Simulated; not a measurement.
# Relaxation around a Cu interstitial in AlN

A Cu interstitial in AlN, a crystal with space group F4̄3m: charge state +2, in a supercell of 55 atoms whose total spin moment was set to 1 μB. The atoms were relaxed with r²SCAN.

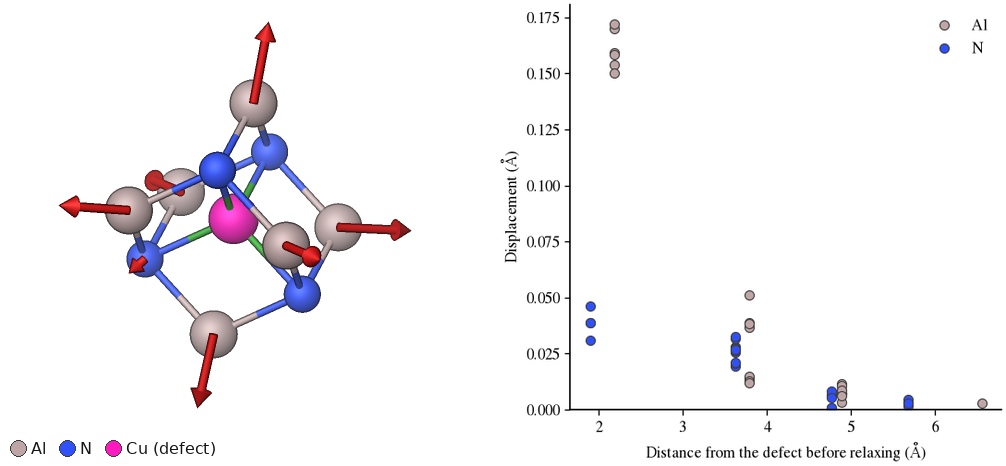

Left: the surroundings of the defect before relaxing, with arrows 9 times as long as the displacements. Right: how far each other atom moves.

The nearest neighbours of the Cu atom are four N. Their distance from it grows from 1.89 to 1.93 Å on average. The largest displacement of another atom is 0.17 Å; beyond 4.6 Å, half the shortest distance between a defect and its periodic image, no atom moves by more than 0.02 Å.

Cost of the run (relaxation of atoms, r2SCAN, spin-polarised, Al27CuN27, 55 atoms, charge +2, k-mesh 1×1×1, cutoff 500 eV): 3.4 min of wall time on 4 threads of Arm Neoverse V1, shared host.
